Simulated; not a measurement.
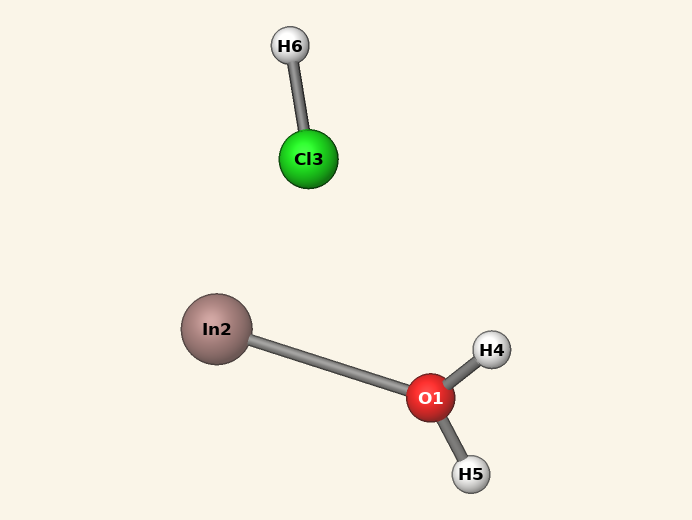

The atoms are numbered. State: charge +1, singlet. The computed structure is the end point of a PBE0-D4/def2-TZVP optimisation. No frequency run is at hand to confirm it as a minimum.

Q: What is the geometry at O1?

A: O1 has 3 neighbours (In2 at 2.48, H4 at 0.96, H5 at 0.96 Å); the arrangement is trigonal planar.

The PBE0-D4/def2-TZVP run behind this (6 atoms in its input) took 40 s (wall time) on 2 threads of Arm Neoverse V2. The host was shared with other jobs. The program was a development build.
